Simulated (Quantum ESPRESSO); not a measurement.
# PtAl2(111), 3 trilayers against a metal electrode, stepped through the charge of the slab, part 2 of 4

What law, if any, do the results for PtAl2(111), 3 trilayers against a metal electrode follow against the charge of the slab?

Quantum ESPRESSO 7.5; plane-wave DFT, PBE, GBRV ultrasoft pseudopotentials.

So far. Step 2 (Relaxing cell and ions of the reference):  The last row is no step: it is a fresh SCF in the final cell with a new plane-wave basis, +0 meV from the row before.

The structure was built from a prototype and need not be the compound's stable phase.

## (3) Relaxation with pw.x of the reference

What the set-up leaves free in this member is relaxed.

System of this step: PtAl2(111), 3 trilayers. The cell holds 9 atoms: 6 Al and 3 Pt. Its edges and angles: a = 4.203 Å, b = 4.203 Å, c = 23.570 Å, α = 90.0°, β = 90.0°, γ = 120.0°. It derives from PtAl2. Vacuum lies along c.

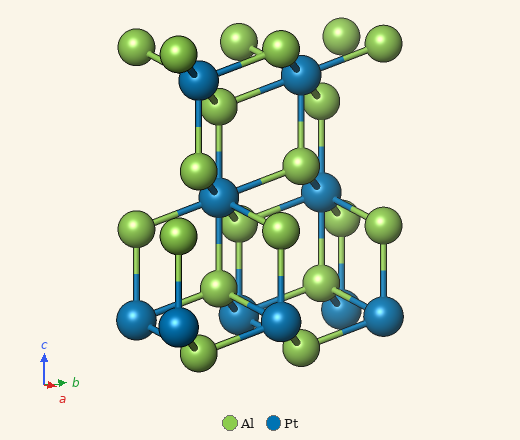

The cell of this step (aluminium green, platinum blue). Bonds to atoms that aren't drawn are left out. 1×2×1 cells are drawn. Some periodic images of atoms are drawn too.

Input file ref.relax.in:

```
&control
  prefix = 'ref.relax'
  outdir = './out'
  pseudo_dir = './pseudo'
  nstep = 40
  forc_conv_thr = 0.001
  calculation = 'relax'
/
&system
  ibrav = 0
  nat = 9
  ntyp = 2
  ecutwfc = 40
  ecutrho = 200
  occupations = 'smearing'
  smearing = 'mv'
  degauss = 0.02
/
&electrons
  conv_thr = 1e-08
  mixing_beta = 0.4
  electron_maxstep = 120
  mixing_mode = 'local-TF'
/
&ions
/
ATOMIC_SPECIES
  Al  26.9815  al_pbe_v1.uspp.F.UPF
  Pt  195.0840  pt_pbe_v1.4.uspp.F.UPF
CELL_PARAMETERS angstrom
  4.20340621600000 0.00000000000000 0.00000000000000
  -2.10170310800000 3.64025656512035 0.00000000000000
  0.00000000000000 0.00000000000000 23.56952769262782
ATOMIC_POSITIONS crystal
  Al  0.666666666700 0.333333333300 0.317957134680
  Pt  0.000000000000 0.000000000000 0.354365707744
  Al  0.333333333300 0.666666666700 0.390774280808
  Al  0.000000000000 0.000000000000 0.463591426936
  Pt  0.333333333300 0.666666666700 0.500000000000
  Al  0.666666666700 0.333333333300 0.536408573064
  Al  0.333333333300 0.666666666700 0.609225719192
  Pt  0.666666666700 0.333333333300 0.645634292256
  Al  0.000000000000 0.000000000000 0.682042865320
K_POINTS automatic
  6 6 1 0 0 0
```

Run with:

```
$ OMP_NUM_THREADS=1 mpirun -n 4 pw.x -nk 2 -in ref.relax.in > ref.relax.out
```

What it wrote:

```text
[banner, memory and clock lines left out]
Program PWSCF v.7.5 starts

          URL

     Message from routine setup:
     using ibrav=0 with symmetry is DISCOURAGED, use correct ibrav instead

     bravais-lattice index     =            0
     lattice parameter (alat)  =       7.9433  a.u.
     unit-cell volume          =    2433.7773 (a.u.)^3
     number of atoms/cell      =            9
     number of atomic types    =            2
     number of electrons       =        66.00
     number of Kohn-Sham states=           40
     kinetic-energy cutoff     =      40.0000  Ry
     charge density cutoff     =     200.0000  Ry
     scf convergence threshold =      1.0E-08
     mixing beta               =       0.4000
     number of iterations used =            8  local-TF  mixing
     energy convergence thresh.=      1.0E-04
     force convergence thresh. =      1.0E-03
     Exchange-correlation=  SLA  PW   PBX  PBC
                           (   1   4   3   4   0   0   0)
     nstep                     =           40

     celldm(1)=   7.943287  celldm(2)=   0.000000  celldm(3)=   0.000000
     celldm(4)=   0.000000  celldm(5)=   0.000000  celldm(6)=   0.000000

     crystal axes: (cart. coord. in units of alat)
               a(1) = (   1.000000   0.000000   0.000000 )
               a(2) = (  -0.500000   0.866025   0.000000 )
               a(3) = (   0.000000   0.000000   5.607245 )

     reciprocal axes: (cart. coord. in units 2 pi/alat)
               b(1) = (  1.000000  0.577350 -0.000000 )
               b(2) = (  0.000000  1.154701  0.000000 )
               b(3) = (  0.000000 -0.000000  0.178341 )

     PseudoPot. # 1 for Al read from file:
     ./pseudo/al_pbe_v1.uspp.F.UPF
     Pseudo is Ultrasoft + core correction, Zval =  3.0
     Generated by new atomic code, or converted to UPF format
     Using radial grid of  893 points,  3 beta functions with:
                l(1) =   0
                l(2) =   1
                l(3) =   2
     Q(r) pseudized with  8 coefficients,  rinner =    0.900   0.900   0.900
                                                       0.900   0.900

     PseudoPot. # 2 for Pt read from file:
     ./pseudo/pt_pbe_v1.4.uspp.F.UPF
     Pseudo is Ultrasoft + core correction, Zval = 16.0
     Generated by new atomic code, or converted to UPF format
     Using radial grid of  985 points,  6 beta functions with:
                l(1) =   0
                l(2) =   0
                l(3) =   1
                l(4) =   1
                l(5) =   2
                l(6) =   2
     Q(r) pseudized with  8 coefficients,  rinner =    1.300   1.300   1.300
                                                       1.300   1.300

     atomic species   valence    mass     pseudopotential
     Al                3.00    26.98150     Al( 1.00)
     Pt               16.00   195.08400     Pt( 1.00)

     12 Sym. Ops., with inversion, found ( 6 have fractional translation)

   Cartesian axes

     site n.     atom                  positions (alat units)
         1        Al     tau(   1) = (   0.5000000   0.2886751   1.7828635  )
         2        Pt     tau(   2) = (   0.0000000   0.0000000   1.9870153  )
         3        Al     tau(   3) = (  -0.0000000   0.5773503   2.1911671  )
         4        Al     tau(   4) = (   0.0000000   0.0000000   2.5994706  )
         5        Pt     tau(   5) = (  -0.0000000   0.5773503   2.8036224  )
         6        Al     tau(   6) = (   0.5000000   0.2886751   3.0077742  )
         7        Al     tau(   7) = (  -0.0000000   0.5773503   3.4160778  )
         8        Pt     tau(   8) = (   0.5000000   0.2886751   3.6202295  )
         9        Al     tau(   9) = (   0.0000000   0.0000000   3.8243813  )

     number of k points=     7  Marzari-Vanderbilt smearing, width (Ry)=  0.0200
                       cart. coord. in units 2pi/alat
        k(    1) = (   0.0000000   0.0000000   0.0000000), wk =   0.0555556
        k(    2) = (   0.0000000   0.1924501   0.0000000), wk =   0.3333333
        k(    3) = (   0.0000000   0.3849002   0.0000000), wk =   0.3333333
        k(    4) = (   0.0000000  -0.5773503   0.0000000), wk =   0.1666667
        k(    5) = (   0.1666667   0.2886751   0.0000000), wk =   0.3333333
        k(    6) = (   0.1666667   0.4811252   0.0000000), wk =   0.6666667
        k(    7) = (   0.3333333   0.5773503   0.0000000), wk =   0.1111111

     Dense  grid:   116055 G-vectors     FFT dimensions: (  36,  36, 216)

     Smooth grid:    83051 G-vectors     FFT dimensions: (  36,  36, 180)

     Initial potential from superposition of free atoms

     starting charge      64.4852, renormalised to      66.0000

     negative rho (up, down):  5.561E-01 0.000E+00
     Starting wfcs are   60 randomized atomic wfcs

     per-process dynamical memory:    67.6 Mb

     Self-consistent Calculation

     iteration #  1     ecut=    40.00 Ry     beta= 0.40
     Davidson diagonalization with overlap
     ethr =  1.00E-02,  avg # of iterations =  3.3

     negative rho (up, down):  4.958E-01 0.000E+00

     total energy              =    -672.67037275 Ry
     estimated scf accuracy    <       6.81826983 Ry

     iteration #  2     ecut=    40.00 Ry     beta= 0.40
     Davidson diagonalization with overlap
     ethr =  1.00E-02,  avg # of iterations =  1.0

     negative rho (up, down):  4.674E-01 0.000E+00

     total energy              =    -672.41267839 Ry
     estimated scf accuracy    <       1.57784991 Ry

     iteration #  3     ecut=    40.00 Ry     beta= 0.40
     Davidson diagonalization with overlap
     ethr =  2.39E-03,  avg # of iterations =  2.1

     negative rho (up, down):  4.949E-01 0.000E+00

     total energy              =    -672.73735940 Ry
     estimated scf accuracy    <       0.07516962 Ry

     iteration #  4     ecut=    40.00 Ry     beta= 0.40
     Davidson diagonalization with overlap
     ethr =  1.14E-04,  avg # of iterations =  4.6

     negative rho (up, down):  5.196E-01 0.000E+00

     total energy              =    -672.73762217 Ry
     estimated scf accuracy    <       0.02503745 Ry

     iteration #  5     ecut=    40.00 Ry     beta= 0.40
     Davidson diagonalization with overlap
     ethr =  3.79E-05,  avg # of iterations =  4.7

     negative rho (up, down):  5.091E-01 0.000E+00

     total energy              =    -672.73616134 Ry
     estimated scf accuracy    <       0.00860196 Ry

     iteration #  6     ecut=    40.00 Ry     beta= 0.40
     Davidson diagonalization with overlap
     ethr =  1.30E-05,  avg # of iterations =  3.7

     negative rho (up, down):  5.137E-01 0.000E+00

[...]
Davidson diagonalization with overlap
     ethr =  1.04E-12,  avg # of iterations =  2.0

     negative rho (up, down):  5.044E-01 0.000E+00

     End of self-consistent calculation

          k = 0.0000 0.0000 0.0000 ( 10247 PWs)   bands (ev):

   -50.7171 -50.7171 -50.7170 -50.7170 -50.7024 -50.6873 -50.6873 -50.5936
   -50.5935  -7.5949  -6.9341  -5.8501  -3.2679  -2.7601  -2.5910  -2.5910
    -2.5216  -2.5216  -2.3132  -2.3132  -1.2119  -1.2119  -1.1818  -1.0872
    -1.0872  -0.9465  -0.9465  -0.7536   0.6770   2.9965   3.8625   3.8625
     4.8943   4.8943   5.6109   5.6488   5.8621   5.8621   5.9758   6.0475

          k = 0.0000 0.1925 0.0000 ( 10348 PWs)   bands (ev):

   -50.7177 -50.7177 -50.7172 -50.7172 -50.7024 -50.6878 -50.6874 -50.5935
   -50.5935  -7.2582  -6.5915  -5.4951  -3.2871  -2.9564  -2.8112  -2.4421
    -2.4353  -2.3379  -2.3365  -2.1299  -1.5468  -1.3204  -1.3170  -1.1315
    -1.0640  -0.9529  -0.9157  -0.2463   0.8207   2.1200   2.6049   3.0747
     3.2889   3.7534   3.9368   5.0473   5.4809   5.7062   5.8131   6.4087

          k = 0.0000 0.3849 0.0000 ( 10402 PWs)   bands (ev):

   -50.7188 -50.7188 -50.7175 -50.7175 -50.7023 -50.6889 -50.6877 -50.5934
   -50.5934  -6.3080  -5.6419  -4.5507  -3.4149  -3.3744  -3.2583  -2.4452
    -2.2441  -2.1800  -1.9710  -1.9146  -1.6829  -1.4985  -1.2999  -1.1566
    -1.0521  -1.0437  -0.8370  -0.3157  -0.1018   0.7712   0.8003   1.8306
     2.0094   2.5767   3.1227   3.5916   5.0166   5.4428   5.5365   6.0103

          k = 0.0000-0.5774 0.0000 ( 10430 PWs)   bands (ev):

   -50.7194 -50.7194 -50.7177 -50.7177 -50.7023 -50.6894 -50.6878 -50.5934
   -50.5934  -5.2932  -4.7974  -4.2473  -3.7881  -3.6330  -3.3204  -2.6161
    -2.1038  -2.0966  -2.0498  -1.7109  -1.4219  -1.3756  -1.3576  -1.1680
    -1.1198  -1.0392  -1.0175  -0.9159  -0.8913  -0.7637   1.1795   1.3145
     1.9127   2.2986   2.9081   2.9176   4.6498   5.0202   5.4447   5.6538

          k = 0.1667 0.2887 0.0000 ( 10388 PWs)   bands (ev):

   -50.7184 -50.7184 -50.7176 -50.7176 -50.7023 -50.6885 -50.6877 -50.5935
   -50.5935  -6.6089  -5.9361  -4.8215  -3.3518  -3.2472  -3.1133  -2.4288
    -2.3630  -2.2008  -1.9694  -1.8150  -1.7573  -1.5641  -1.4018  -1.1943
    -1.0218  -0.9574  -0.9161   0.2884   0.3086   0.5968   1.3509   1.8618
     2.2465   2.7872   3.0297   3.3542   5.4872   5.9208   6.6319   6.6322

          k = 0.1667 0.4811 0.0000 ( 10407 PWs)   bands (ev):

   -50.7191 -50.7191 -50.7180 -50.7180 -50.7022 -50.6891 -50.6881 -50.5934
   -50.5934  -5.4591  -4.8272  -3.9293  -3.6426  -3.5318  -3.4162  -2.6779
    -2.3559  -2.1527  -1.9126  -1.8464  -1.4815  -1.3916  -1.3180  -1.2332
    -1.1513  -1.1282  -0.8987  -0.8308  -0.7616  -0.2643   0.6780   1.0825
     1.7028   1.9633   2.6441   3.1754   4.6749   5.0089   6.3059   6.4887

          k = 0.3333 0.5774 0.0000 ( 10446 PWs)   bands (ev):

   -50.7187 -50.7187 -50.7187 -50.7187 -50.7022 -50.6888 -50.6888 -50.5934
   -50.5934  -4.5232  -4.0816  -4.0816  -3.6963  -3.4954  -3.4954  -2.5402
    -2.5402  -2.2763  -2.2498  -2.2498  -1.6620  -1.6014  -1.4451  -1.4451
    -1.2040  -1.0243  -1.0243  -0.5376  -0.1328  -0.1328   0.1091   0.3911
     0.3911   2.1395   3.1586   3.1586   4.2936   4.2936   6.5885   6.9544

     the Fermi energy is     2.4818 ev

!    total energy              =    -672.75281580 Ry
     estimated scf accuracy    <          2.6E-11 Ry
     smearing contrib. (-TS)   =       0.00210465 Ry
     internal energy E=F+TS    =    -672.75492045 Ry

     The total energy is F=E-TS. E is the sum of the following terms:
     one-electron contribution =   -2798.74358738 Ry
     hartree contribution      =    1412.30414915 Ry
     xc contribution           =    -196.51650911 Ry
     ewald contribution        =     910.20102689 Ry

     convergence has been achieved in  13 iterations

     negative rho (up, down):  5.044E-01 0.000E+00

     Forces acting on atoms (cartesian axes, Ry/au):

     atom    1 type  1   force =     0.00000000    0.00000000   -0.00041691
     atom    2 type  2   force =     0.00000000    0.00000000   -0.00099876
     atom    3 type  1   force =     0.00000000    0.00000000    0.00282262
     atom    4 type  1   force =     0.00000000   -0.00000000    0.00746819
     atom    5 type  2   force =     0.00000000    0.00000000    0.00000000
     atom    6 type  1   force =     0.00000000    0.00000000   -0.00746819
     atom    7 type  1   force =     0.00000000   -0.00000000   -0.00282262
     atom    8 type  2   force =     0.00000000   -0.00000000    0.00099876
     atom    9 type  1   force =     0.00000000    0.00000000    0.00041691

     Total force =     0.011394     Total SCF correction =     0.000027
     Energy error            =      2.7E-04 Ry
     Gradient error          =      7.5E-03 Ry/Bohr

     number of scf cycles    =  11
     number of bfgs steps    =  10

     energy             old  =    -672.7525488706 Ry
     energy             new  =    -672.7528158000 Ry

     CASE: energy            _new < energy            _old

     new trust radius        =       0.0186453982 bohr
     new conv_thr            =       0.0000000003 Ry

ATOMIC_POSITIONS (crystal)
Al               0.6666666667        0.3333333333        0.3297551743
Pt               0.0000000000        0.0000000000        0.3560591762
Al               0.3333333333        0.6666666667        0.3912059140
Al              -0.0000000000       -0.0000000000        0.4633773576
Pt               0.3333333333        0.6666666667        0.5000000000
Al               0.6666666667        0.3333333333        0.5366226424
Al               0.3333333333        0.6666666667        0.6087940860
Pt               0.6666666667        0.3333333333        0.6439408238
Al               0.0000000000       -0.0000000000        0.6702448257

     XML data file
     NEW-OLD atomic charge density approx. for the potential

     negative rho (up, down):  5.065E-01 0.000E+00

     per-process dynamical memory:    91.6 Mb

     Self-consistent Calculation

     iteration #  1     ecut=    40.00 Ry     beta= 0.40
     Davidson diagonalization with overlap
     ethr =  1.00E-06,  avg # of iterations =  6.0

     negative rho (up, down):  5.064E-01 0.000E+00

     total energy              =    -672.75307766 Ry
     estimated scf accuracy    <       0.00107895 Ry

     iteration #  2     ecut=    40.00 Ry     beta= 0.40
     Davidson diagonalization with overlap
     ethr =  1.63E-06,  avg # of iterations =  1.0

     negative rho (up, down):  5.064E-01 0.000E+00

     total energy              =    -672.75297150 Ry
     estimated scf accuracy    <       0.00057692 Ry

     iteration #  3     ecut=    40.00 Ry     beta= 0.40
     Davidson diagonalization with overlap
     ethr =  8.74E-07,  avg # of iterations =  2.0

     negative rho (up, down):  5.064E-01 0.000E+00

     total energy              =    -672.75302719 Ry
     estimated scf accuracy    <       0.00001365 Ry

     iteration #  4     ecut=    40.00 Ry     beta= 0.40
     Davidson diagonalization with overlap
     ethr =  2.07E-08,  avg # of iterations =  2.0

     negative rho (up, down):  5.063E-01 0.000E+00

     total energy              =    -672.75302832 Ry
     estimated scf accuracy    <       0.00000811 Ry

     iteration #  5     ecut=    40.00 Ry     beta= 0.40
     Davidson diagonalization with overlap
     ethr =  1.23E-08,  avg # of iterations =  1.9

     negative rho (up, down):  5.063E-01 0.000E+00

     total energy              =    -672.75302865 Ry
     estimated scf accuracy    <       0.00000205 Ry

     iteration #  6     ecut=    40.00 Ry     beta= 0.40
     Davidson diagonalization with overlap
     ethr =  3.11E-09,  avg # of iterations =  2.0

     negative rho (up, down):  5.064E-01 0.000E+00

     total energy              =    -672.75302852 Ry
     estimated scf accuracy    <       0.00000076 Ry

     iteration #  7     ecut=    40.00 Ry     beta= 0.40
     Davidson diagonalization with overlap
     ethr =  1.15E-09,  avg # of iterations =  2.4

     ne
```

Elapsed: 4.9 min, on 4 MPI ranks of Intel Xeon Platinum 8488C (Sapphire Rapids), shared host; peak memory 0.81 GiB.

Step by step:

```
step  energy less that of the first step (eV)  largest force (eV/Å)
   1                                   0.0000                0.7316
   2                                  -0.0250                0.6841
   3                                  -0.0497                0.6308
   4                                  -0.0813                0.5492
   5                                  -0.1184                0.4222
   6                                  -0.1529                0.2296
   7                                  -0.1672                0.3064
   8                                  -0.1727                0.2951
   9                                  -0.1812                0.2363
  10                                  -0.1927                0.1588
  11                                  -0.1963                0.1920
  12                                  -0.1992                0.1683
  13                                  -0.2019                0.0896
  14                                  -0.2029                0.0287
  15                                  -0.2031                0.0141
```

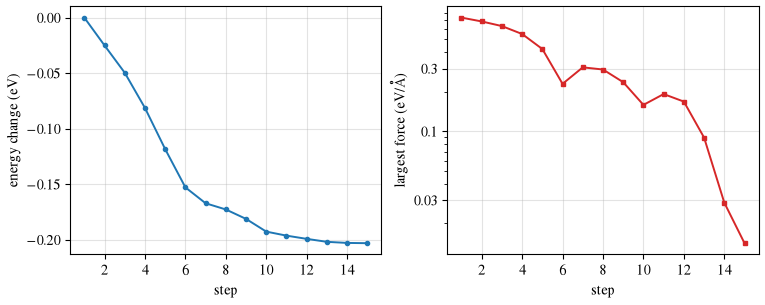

Energy and largest force along the relaxation.

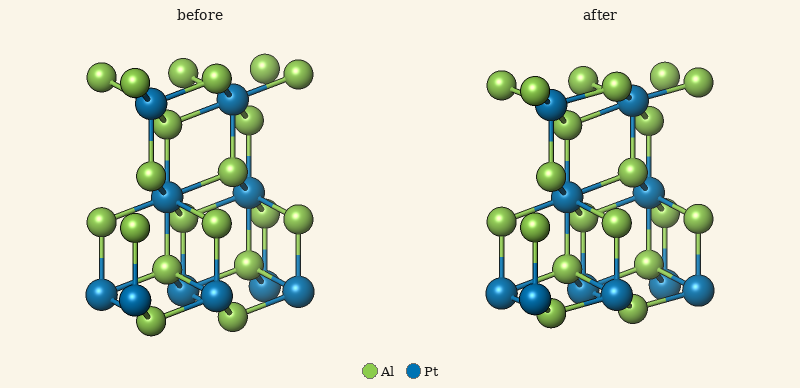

The structure before and after the relaxation, drawn at the same scale. Bonds to atoms that aren't drawn are left out.

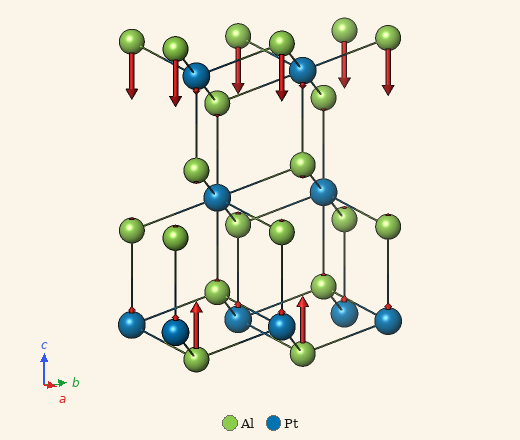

Displacements in the relaxation, exaggerated; the longest in the cell stands for 0.28 Å. Bonds to atoms that aren't drawn are left out. 1×2×1 cells are drawn. Some periodic images of atoms are drawn too.

The atoms that moved most (Å):

```
atom     dx     dy      dz  length
 Al1  0.000  0.000   0.285   0.285
 Al9  0.000  0.000  -0.285   0.285
 Pt8  0.000  0.000  -0.044   0.044
 Pt2  0.000  0.000   0.044   0.044
 Al7  0.000  0.000  -0.021   0.021
 Al3  0.000  0.000   0.021   0.021
 Al6  0.000  0.000  -0.018   0.018
 Al4  0.000  0.000   0.018   0.018
```

The relaxation lowers the energy by 23 meV an atom.

Numbers from this step:

| Item | Value |
| --- | --- |
| free energy | -9153.2752 eV |
| Fermi energy | 2.495 eV |

(Continued in part 3 of 4.)

[Logs are printed without paths, hosts, clocks, repeated set-up lines and the standing remarks that a program may print on its own settings, such as how far it seeks lower states.]

[Hosts, paths, dates, database ids (printed as entryN), source tags and the programs' standing remarks are cut or masked in the printed files.]

[Maps of the electrostatic potential energy from the unnamed code leave out the sawtooth potential of an applied field or a dipole correction, so their vacuum need not be flat; planar profiles and work functions include it.]
